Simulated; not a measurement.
Run report: InH$_{2}$O, molecular dynamics (part 1 of 4)

System: InH$_{2}$O, multiplicity 2.
Method: UKS PBE0/def2-SVP.

It belongs to a series of runs on one base structure; here: dynamics from the highest image of the converged band. Figures and captions count atoms from 1; the log counts them from 0 in places.

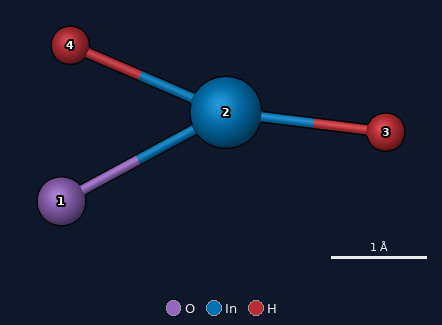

The starting structure (ball-and-stick view, seen on its broad side; atoms are numbered from 1 in the order of the input). Sticks mark near contacts.

The input:
```yaml
crystal:
  periodic: [false, false, false]
  atoms:
    - { symbol: O, position_ang: [-1.477409, 0.188347, -0.429663] }
    - { symbol: In, position_ang: [0.382335, -0.187326, 0.161] }
    - { symbol: H, position_ang: [1.394525, -1.311108, 0.949954] }
    - { symbol: H, position_ang: [-0.243951, 1.249787, -0.701591] }
magnetization:
  spin_polarized: true
  initial_magnetization: 1
basis:
  gaussian: { orbitals: def2-SVP }
hamiltonian:
  xc: pbe0
md:
  timestep: 0.5
  n_steps: 200
  ensemble: nve
  temperature: 300.0
  initial_velocities: maxwell_boltzmann
  seed: 11095
```

Run as:
```bash
dft run input.yaml --threads 1 --pin off --max-ram 2048MiB --backend cpu --events-out ev --progress --plain --runs-dir out
```

Log:
```
Engine: dft, x86_64-unknown-linux-gnu
Functional definition: PBE0
  parameter a = 0.25
  parameter kappa = 0.804
  parameter beta = 0.06672455060314922
  exchange = (1 - a)*pbe_x(kappa = kappa, mu = beta*pi^2/3) + a*exact_x
  correlation = pbe_c(beta = beta)
615 factors; integrals over basis functions are off by at most 2.9e-4 eV
mean field evaluation 1: about -7236.9448 eV, gradient 4.3e1 eV
mean field evaluation 2: about -7086.9098 eV, gradient 1.2e2 eV
mean field evaluation 4: about -7245.4963 eV, gradient 4.8e0 eV
mean field evaluation 8: about -7245.7662 eV, gradient 3.3e-1 eV
mean field evaluation 16: about -7245.7686 eV, gradient 5.1e-4 eV
mean field -7245.76857287 eV, -266.2770836947 hartree, gradient 3.4e-5 eV, S^2 0.762836; 0 other end points of the search recorded, 0 dependent functions left out
the calculation of the forces begins
reference -7245.76860371 eV, -266.2770848279 hartree; 16, 15 occupied and 34, 35 virtual orbitals, 615 factors
md step     0: t =     0.00 fs  T =   300.0 K  F+E_penalty+E_count = -7245.76857287 eV  E_kin = 0.077556 eV  conserved = -7245.69101687 eV  (33 SCF iters)
these checks for a lower state are left out or cut short: starts, cluster_reference, orbital_swaps, neighbouring_geometries, increment
615 factors; integrals over basis functions are off by at most 2.9e-4 eV
mean field -7245.76848426 eV, -266.2770804384 hartree, gradient 1.5e-5 eV, S^2 0.762586; 0 other end points of the search recorded, 0 dependent functions left out
the calculation of the forces begins
reference -7245.76851508 eV, -266.2770815710 hartree; 16, 15 occupied and 34, 35 virtual orbitals, 615 factors
md step     1: t =     0.50 fs  T =   299.7 K  F+E_penalty+E_count = -7245.76848426 eV  E_kin = 0.077466 eV  conserved = -7245.69101815 eV  (34 SCF iters)
[... from here on the SCF iterations and repeated set-up lines of each step are left out, up to the last step ...]
md step     2: t =     1.00 fs  T =   299.0 K  F+E_penalty+E_count = -7245.76831423 eV  E_kin = 0.077298 eV  conserved = -7245.69101594 eV  (34 SCF iters)
md step     3: t =     1.50 fs  T =   298.2 K  F+E_penalty+E_count = -7245.76810870 eV  E_kin = 0.077098 eV  conserved = -7245.69101119 eV  (33 SCF iters)
md step     4: t =     2.00 fs  T =   297.7 K  F+E_penalty+E_count = -7245.76795913 eV  E_kin = 0.076955 eV  conserved = -7245.69100406 eV  (33 SCF iters)
md step     5: t =     2.50 fs  T =   297.8 K  F+E_penalty+E_count = -7245.76799345 eV  E_kin = 0.076998 eV  conserved = -7245.69099530 eV  (34 SCF iters)
md step     6: t =     3.00 fs  T =   299.3 K  F+E_penalty+E_count = -7245.76836496 eV  E_kin = 0.077379 eV  conserved = -7245.69098568 eV  (33 SCF iters)
md step     7: t =     3.50 fs  T =   302.7 K  F+E_penalty+E_count = -7245.76924211 eV  E_kin = 0.078266 eV  conserved = -7245.69097579 eV  (33 SCF iters)
md step     8: t =     4.00 fs  T =   308.8 K  F+E_penalty+E_count = -7245.77079943 eV  E_kin = 0.079833 eV  conserved = -7245.69096614 eV  (34 SCF iters)
md step     9: t =     4.50 fs  T =   318.2 K  F+E_penalty+E_count = -7245.77320937 eV  E_kin = 0.082252 eV  conserved = -7245.69095719 eV  (33 SCF iters)
md step    10: t =     5.00 fs  T =   331.4 K  F+E_penalty+E_count = -7245.77663534 eV  E_kin = 0.085686 eV  conserved = -7245.69094929 eV  (34 SCF iters)
md step    11: t =     5.50 fs  T =   349.2 K  F+E_penalty+E_count = -7245.78122584 eV  E_kin = 0.090283 eV  conserved = -7245.69094275 eV  (34 SCF iters)
md step    12: t =     6.00 fs  T =   372.0 K  F+E_penalty+E_count = -7245.78710981 eV  E_kin = 0.096172 eV  conserved = -7245.69093785 eV  (34 SCF iters)
md step    13: t =     6.50 fs  T =   400.2 K  F+E_penalty+E_count = -7245.79439275 eV  E_kin = 0.103458 eV  conserved = -7245.69093467 eV  (34 SCF iters)
md step    14: t =     7.00 fs  T =   434.1 K  F+E_penalty+E_count = -7245.80315413 eV  E_kin = 0.112221 eV  conserved = -7245.69093339 eV  (34 SCF iters)
md step    15: t =     7.50 fs  T =   473.9 K  F+E_penalty+E_count = -7245.81344528 eV  E_kin = 0.122511 eV  conserved = -7245.69093407 eV  (35 SCF iters)
md step    16: t =     8.00 fs  T =   519.7 K  F+E_penalty+E_count = -7245.82528839 eV  E_kin = 0.134352 eV  conserved = -7245.69093670 eV  (35 SCF iters)
md step    17: t =     8.50 fs  T =   571.5 K  F+E_penalty+E_count = -7245.83867643 eV  E_kin = 0.147735 eV  conserved = -7245.69094122 eV  (35 SCF iters)
md step    18: t =     9.00 fs  T =   629.1 K  F+E_penalty+E_count = -7245.85357400 eV  E_kin = 0.162627 eV  conserved = -7245.69094734 eV  (35 SCF iters)
md step    19: t =     9.50 fs  T =   692.3 K  F+E_penalty+E_count = -7245.86992004 eV  E_kin = 0.178965 eV  conserved = -7245.69095506 eV  (50 SCF iters)
md step    20: t =    10.00 fs  T =   760.7 K  F+E_penalty+E_count = -7245.88762999 eV  E_kin = 0.196666 eV  conserved = -7245.69096361 eV  (35 SCF iters)
md step    21: t =    10.50 fs  T =   834.1 K  F+E_penalty+E_count = -7245.90660197 eV  E_kin = 0.215629 eV  conserved = -7245.69097337 eV  (35 SCF iters)
md step    22: t =    11.00 fs  T =   911.9 K  F+E_penalty+E_count = -7245.92671914 eV  E_kin = 0.235736 eV  conserved = -7245.69098363 eV  (35 SCF iters)
md step    23: t =    11.50 fs  T =   993.6 K  F+E_penalty+E_count = -7245.94785567 eV  E_kin = 0.256862 eV  conserved = -7245.69099414 eV  (35 SCF iters)
md step    24: t =    12.00 fs  T =  1078.7 K  F+E_penalty+E_count = -7245.96988024 eV  E_kin = 0.278876 eV  conserved = -7245.69100466 eV  (35 SCF iters)
md step    25: t =    12.50 fs  T =  1166.8 K  F+E_penalty+E_count = -7245.99265867 eV  E_kin = 0.301643 eV  conserved = -7245.69101520 eV  (35 SCF iters)
md step    26: t =    13.00 fs  T =  1257.3 K  F+E_penalty+E_count = -7246.01605374 eV  E_kin = 0.325028 eV  conserved = -7245.69102603 eV  (35 SCF iters)
md step    27: t =    13.50 fs  T =  1349.5 K  F+E_penalty+E_count = -7246.03992185 eV  E_kin = 0.348884 eV  conserved = -7245.69103764 eV  (35 SCF iters)
md step    28: t =    14.00 fs  T =  1443.0 K  F+E_penalty+E_count = -7246.06410702 eV  E_kin = 0.373056 eV  conserved = -7245.69105057 eV  (35 SCF iters)
md step    29: t =    14.50 fs  T =  1537.1 K  F+E_penalty+E_count = -7246.08843389 eV  E_kin = 0.397369 eV  conserved = -7245.69106531 eV  (35 SCF iters)
md step    30: t =    15.00 fs  T =  1630.9 K  F+E_penalty+E_count = -7246.11270173 eV  E_kin = 0.421619 eV  conserved = -7245.69108225 eV  (36 SCF iters)
md step    31: t =    15.50 fs  T =  1723.6 K  F+E_penalty+E_count = -7246.13668043 eV  E_kin = 0.445579 eV  conserved = -7245.69110157 eV  (37 SCF iters)
md step    32: t =    16.00 fs  T =  1814.1 K  F+E_penalty+E_count = -7246.16011035 eV  E_kin = 0.468987 eV  conserved = -7245.69112300 eV  (37 SCF iters)
md step    33: t =    16.50 fs  T =  1901.4 K  F+E_penalty+E_count = -7246.18270817 eV  E_kin = 0.491563 eV  conserved = -7245.69114558 eV  (37 SCF iters)
md step    34: t =    17.00 fs  T =  1984.4 K  F+E_penalty+E_count = -7246.20418032 eV  E_kin = 0.513012 eV  conserved = -7245.69116833 eV  (37 SCF iters)
md step    35: t =    17.50 fs  T =  2061.9 K  F+E_penalty+E_count = -7246.22423974 eV  E_kin = 0.533050 eV  conserved = -7245.69118996 eV  (37 SCF iters)
md step    36: t =    18.00 fs  T =  2133.0 K  F+E_penalty+E_count = -7246.24262524 eV  E_kin = 0.551416 eV  conserved = -7245.69120907 eV  (44 SCF iters)
md step    37: t =    18.50 fs  T =  2196.7 K  F+E_penalty+E_count = -7246.25912168 eV  E_kin = 0.567897 eV  conserved = -7245.69122441 eV  (43 SCF iters)
md step    38: t =    19.00 fs  T =  2252.6 K  F+E_penalty+E_count = -7246.27357821 eV  E_kin = 0.582343 eV  conserved = -7245.69123485 eV  (44 SCF iters)
md step    39: t =    19.50 fs  T =  2300.3 K  F+E_penalty+E_count = -7246.28592174 eV  E_kin = 0.594682 eV  conserved = -7245.69124000 eV  (46 SCF iters)
md step    40: t =    20.00 fs  T =  2339.9 K  F+E_penalty+E_count = -7246.29616254 eV  E_kin = 0.604922 eV  conserved = -7245.69124009 eV  (46 SCF iters)
md step    41: t =    20.50 fs  T =  2371.8 K  F+E_penalty+E_count = -7246.30439324 eV  E_kin = 0.613158 eV  conserved = -7245.69123487 eV  (43 SCF iters)
md step    42: t =    21.00 fs  T =  2396.6 K  F+E_penalty+E_count = -7246.31078457 eV  E_kin = 0.619559 eV  conserved = -7245.69122509 eV  (44 SCF iters)
md step    43: t =    21.50 fs  T =  2415.1 K  F+E_penalty+E_count = -7246.31557290 eV  E_kin = 0.624361 eV  conserved = -7245.69121183 eV  (43 SCF iters)
md step    44: t =    22.00 fs  T =  2428.6 K  F+E_penalty+E_count = -7246.31904412 eV  E_kin = 0.627848 eV  conserved = -7245.69119604 eV  (47 SCF iters)
md step    45: t =    22.50 fs  T =  2438.3 K  F+E_penalty+E_count = -7246.32151705 eV  E_kin = 0.630338 eV  conserved = -7245.69117889 eV  (72 SCF iters)
md step    46: t =    23.00 fs  T =  2445.3 K  F+E_penalty+E_count = -7246.32332555 eV  E_kin = 0.632164 eV  conserved = -7245.69116135 eV  (44 SCF iters)
md step    47: t =    23.50 fs  T =  2451.1 K  F+E_penalty+E_count = -7246.32480138 eV  E_kin = 0.633657 eV  conserved = -7245.69114451 eV  (38 SCF iters)
md step    48: t =    24.00 fs  T =  2456.8 K  F+E_penalty+E_count = -7246.32625770 eV  E_kin = 0.635129 eV  conserved = -7245.69112914 eV  (39 SCF iters)
md step    49: t =    24.50 fs  T =  2463.5 K  F+E_penalty+E_count = -7246.32797552 eV  E_kin = 0.636860 eV  conserved = -7245.69111583 eV  (41 SCF iters)
md step    50: t =    25.00 fs  T =  2472.1 K  F+E_penalty+E_count = -7246.33019203 eV  E_kin = 0.639087 eV  conserved = -7245.69110520 eV  (50 SCF iters)
md step    51: t =    25.50 fs  T =  2483.3 K  F+E_penalty+E_count = -7246.33309067 eV  E_kin = 0.641992 eV  conserved = -7245.69109831 eV  (40 SCF iters)
md step    52: t =    26.00 fs  T =  2497.7 K  F+E_penalty+E_count = -7246.33679168 eV  E_kin = 0.645697 eV  conserved = -7245.69109474 eV  (54 SCF iters)
md step    53: t =    26.50 fs  T =  2515.3 K  F+E_penalty+E_count = -7246.34134976 eV  E_kin = 0.650254 eV  conserved = -7245.69109530 eV  (52 SCF iters)
md step    54: t =    27.00 fs  T =  2536.2 K  F+E_penalty+E_count = -7246.34674901 eV  E_kin = 0.655649 eV  conserved = -7245.69109976 eV  (51 SCF iters)
md step    55: t =    27.50 fs  T =  2559.9 K  F+E_penalty+E_count = -7246.35290310 eV  E_kin = 0.661795 eV  conserved = -7245.69110801 eV  (53 SCF iters)
md step    56: t =    28.00 fs  T =  2586.0 K  F+E_penalty+E_count = -7246.35965717 eV  E_kin = 0.668537 eV  conserved = -7245.69111973 eV  (40 SCF iters)
md step    57: t =    28.50 fs  T =  2613.6 K  F+E_penalty+E_count = -7246.36679372 eV  E_kin = 0.675659 eV  conserved = -7245.69113432 eV  (40 SCF iters)
md step    58: t =    29.00 fs  T =  2641.5 K  F+E_penalty+E_count = -7246.37404210 eV  E_kin = 0.682891 eV  conserved = -7245.69115107 eV  (46 SCF iters)
md step    59: t =    29.50 fs  T =  2668.7 K  F+E_penalty+E_count = -7246.38109110 eV  E_kin = 0.689922 eV  conserved = -7245.69116897 eV  (58 SCF iters)
md step    60: t =    30.00 fs  T =  2693.9 K  F+E_penalty+E_count = -7246.38760562 eV  E_kin = 0.696419 eV  conserved = -7245.69118661 eV  (45 SCF iters)
md step    61: t =    30.50 fs  T =  2715.6 K  F+E_penalty+E_count = -7246.39324798 eV  E_kin = 0.702046 eV  conserved = -7245.69120245 eV  (54 SCF iters)
md step    62: t =    31.00 fs  T =  2732.8 K  F+E_penalty+E_count = -7246.39770283 eV  E_kin = 0.706487 eV  conserved = -7245.69121550 eV  (45 SCF iters)
md step    63: t =    31.50 fs  T =  2744.4 K  F+E_penalty+E_count = -7246.40070205 eV  E_kin = 0.709478 eV  conserved = -7245.69122374 eV  (54 SCF iters)
md step    64: t =    32.00 fs  T =  2749.6 K  F+E_penalty+E_count = -7246.40205284 eV  E_kin = 0.710827 eV  conserved = -7245.69122574 eV  (56 SCF iters)
md step    65: t =    32.50 fs  T =  2748.1 K  F+E_penalty+E_count = -7246.40166110 eV  E_kin = 0.710441 eV  conserved = -7245.69122058 eV  (57 SCF iters)
md step    66: t =    33.00 fs  T =  2740.0 K  F+E_penalty+E_count = -7246.39954752 eV  E_kin = 0.708339 eV  conserved = -7245.69120810 eV  (56 SCF iters)
md step    67: t =    33.50 fs  T =  2725.8 K  F+E_penalty+E_count = -7246.39585177 eV  E_kin = 0.704663 eV  conserved = -7245.69118906 eV  (47 SCF iters)
md step    68: t =    34.00 fs  T =  2706.4 K  F+E_penalty+E_count = -7246.39082304 eV  E_kin = 0.699658 eV  conserved = -7245.69116533 eV  (44 SCF iters)
md step    69: t =    34.50 fs  T =  2683.2 K  F+E_penalty+E_count = -7246.38479475 eV  E_kin = 0.693656 eV  conserved = -7245.69113904 eV  (42 SCF iters)
md step    70: t =    35.00 fs  T =  2657.6 K  F+E_penalty+E_count = -7246.37814762 eV  E_kin = 0.687034 eV  conserved = -7245.69111355 eV  (45 SCF iters)
md step    71: t =    35.50 fs  T =  2631.0 K  F+E_penalty+E_count = -7246.37126117 eV  E_kin = 0.680169 eV  conserved = -7245.69109225 eV  (43 SCF iters)
md step    72: t =    36.00 fs  T =  2604.8 K  F+E_penalty+E_count = -7246.36446291 eV  E_kin = 0.673385 eV  conserved = -7245.69107804 eV  (54 SCF iters)
md step    73: t =    36.50 fs  T =  2579.7 K  F+E_penalty+E_count = -7246.35798294 eV  E_kin = 0.666910 eV  conserved = -7245.69107281 eV  (53 SCF iters)
md step    74: t =    37.00 fs  T =  2556.3 K  F+E_penalty+E_count = -7246.35192301 eV  E_kin = 0.660846 eV  conserved = -7245.69107721 eV  (52 SCF iters)
md step    75: t =    37.50 fs  T =  2534.3 K  F+E_penalty+E_count = -7246.34624571 eV  E_kin = 0.655155 eV  conserved = -7245.69109029 eV  (73 SCF iters)
md step    76: t =    38.00 fs  T =  2513.1 K  F+E_penalty+E_count = -7246.34078697 eV  E_kin = 0.649677 eV  conserved = -7245.69110970 eV  (42 SCF iters)
md step    77: t =    38.50 fs  T =  2491.7 K  F+E_penalty+E_count = -7246.33528902 eV  E_kin = 0.644157 eV  conserved = -7245.69113229 eV  (57 SCF iters)
md step    78: t =    39.00 fs  T =  2469.0 K  F+E_penalty+E_count = -7246.32944689 eV  E_kin = 0.638292 eV  conserved = -7245.69115496 eV  (56 SCF iters)
md step    79: t =    39.50 fs  T =  2443.8 K  F+E_penalty+E_count = -7246.32295705 eV  E_kin = 0.631783 eV  conserved = -7245.69117412 eV  (42 SCF iters)
md step    80: t =    40.00 fs  T =  2415.2 K  F+E_penalty+E_count = -7246.31556335 eV  E_kin = 0.624375 eV  conserved = -7245.69118814 eV  (42 SCF iters)
md step    81: t =    40.50 fs  T =  2382.4 K  F+E_penalty+E_count = -7246.30708717 eV  E_kin = 0.615892 eV  conserved = -7245.69119555 eV  (44 SCF iters)
md step    82: t =    41.00 fs  T =  2345.1 K  F+E_penalty+E_count = -7246.29744643 eV  E_kin = 0.606250 eV  conserved = -7245.69119628 eV  (43 SCF iters)
md step    83: t =    41.50 fs  T =  2303.4 K  F+E_penalty+E_count = -7246.28665840 eV  E_kin = 0.595468 eV  conserved = -7245.69119062 eV  (43 SCF iters)
md step    84: t =    42.00 fs  T =  2257.7 K  F+E_penalty+E_count = -7246.27483142 eV  E_kin = 0.583651 eV  conserved = -7245.69118023 eV  (43 SCF iters)
md step    85: t =    42.50 fs  T =  2208.6 K  F+E_penalty+E_count = -7246.26214397 eV  E_kin = 0.570977 eV  conserved = -7245.69116674 eV  (43 SCF iters)
md step    86: t =    43.00 fs  T =  2157.2 K  F+E_penalty+E_count = -7246.24881859 eV  E_kin = 0.557667 eV  conserved = -7245.69115180 eV  (43 SCF iters)
md step    87: t =    43.50 fs  T =  2104.1 K  F+E_penalty+E_count = -7246.23509381 eV  E_kin = 0.543957 eV  conserved = -7245.69113719 eV  (43 SCF iters)
md step    88: t =    44.00 fs  T =  2050.4 K  F+E_penalty+E_count = -7246.22119675 eV  E_kin = 0.530072 eV  conserved = -7245.69112442 eV  (43 SCF iters)
md step    89: t =    44.50 fs  T =  1996.8 K  F+E_penalty+E_count = -7246.20731930 eV  E_kin = 0.516205 eV  conserved = -7245.69111462 eV  (42 SCF iters)
md step    90: t =    45.00 fs  T =  1943.7 K  F+E_penalty+E_count = -7246.19359943 eV  E_kin = 0.502491 eV  conserved = -7245.69110877 eV  (42 SCF iters)
md step    91: t =    45.50 fs  T =  1891.5 K  F+E_penalty+E_count = -7246.18010769 eV  E_kin = 0.489000 eV  conserved = -7245.69110721 eV  (42 SCF iters)
md step    92: t =    46.00 fs  T =  1840.2 K  F+E_penalty+E_count = -7246.16684061 eV  E_kin = 0.475731 eV  conserved = -7245.69111010 eV  (37 SCF iters)
md step    93: t =    46.50 fs  T =  1789.4 K  F+E_penalty+E_count = -7246.15371950 eV  E_kin = 0.462602 eV  conserved = -7245.69111710 eV  (37 SCF iters)
md step    94: t =    47.00 fs  T =  1738.6 K  F+E_penalty+E_count = -7246.14059626 eV  E_kin = 0.449469 eV  conserved = -7245.69112751 eV  (37 SCF iters)
md step    95: t =    47.50 fs  T =  1687.0 K  F+E_penalty+E_count = -7246.12726619 eV  E_kin = 0.436126 eV  conserved = -7245.69114006 eV  (38 SCF iters)
md step    96: t =    48.00 fs  T =  1633.7 K  F+E_penalty+E_count = -7246.11348856 eV  E_kin = 0.422335 eV  conserved = -7245.69115315 eV  (36 SCF iters)
md step    97: t =    48.50 fs  T =  1577.6 K  F+E_penalty+E_count = -7246.09901261 eV  E_kin = 0.407848 eV  conserved = -7245.69116483 eV  (37 SCF iters)
md step    98: t =    49.00 fs  T =  1518.0 K  F+E_penalty+E_count = -7246.08360864 eV  E_kin = 0.392435 eV  conserved = -7245.69117345 eV  (37 SCF iters)
md step    99: t =    49.50 fs  T =  1454.1 K  F+E_penalty+E_count = -7246.06709941 eV  E_kin = 0.375923 eV  conserved = -7245.69117610 eV  (36 SCF iters)
md step   100: t =    50.00 fs  T =  1385.7 K  F+E_penalty+E_count = -7246.04939622 eV  E_kin = 0.358224 eV  conserved = -7245.69117180 eV  (37 SCF iters)
md step   101: t =    50.50 fs  T =  1312.7 K  F+E_penalty+E_count = -7246.03052488 eV  E_kin = 0.339366 eV  conserved = -7245.69115894 eV  (36 SCF iters)
md step   102: t =    51.00 fs  T =  1235.9 K  F+E_penalty+E_count = -7246.01064628 eV  E_kin = 0.319509 eV  conserved = -7245.69113723 eV  (35 SCF iters)
md step   103: t =    51.50 fs  T =  1156.4 K  F+E_penalty+E_count = -7245.99005980 eV  E_kin = 0.298952 eV  conserved = -7245.69110757 eV  (35 SCF iters)
md step   104: t =    52.00 fs  T =  1075.8 K  F+E_penalty+E_count = -7245.96918816 eV  E_kin = 0.278116 eV  conserved = -7245.69107229 eV  (35 SCF iters)
md step   105: t =    52.50 fs  T =   996.1 K  F+E_penalty+E_count = -7245.94854156 eV  E_kin = 0.257507 eV  conserved = -7245.69103451 eV  (35 SCF iters)
md step   106: t =    53.00 fs  T =   919.3 K  F+E_penalty+E_count = -7245.92866552 eV  E_kin = 0.237667 eV  conserved = -7245.69099842 eV  (34 SCF iters)
md step   107: t =    53.50 fs  T =   847.5 K  F+E_penalty+E_count = -7245.91007671 eV  E_kin = 0.219108 eV  conserved = -7245.69096823 eV  (34 SCF iters)
md step   108: t =    54.00 fs  T =   782.3 K  F+E_penalty+E_count = -7245.89319830 eV  E_kin = 0.202251 eV  conserved = -7245.69094736 eV  (34 SCF iters)
md step   109: t =    54.50 fs  T =   724.8 K  F+E_penalty+E_count = -7245.87830681 eV  E_kin = 0.187369 eV  conserved = -7245.69093794 eV  (33 SCF iters)
```

Cost: a run of the PBE0/def2-SVP dynamics calculation behind this (4 atoms in its input) needed 14 min of wall time on one thread of Intel Xeon Platinum 8259CL (Skylake/Cascade Lake), with a peak memory of 0.15 GiB. The host was shared with other jobs. The program was a development build.
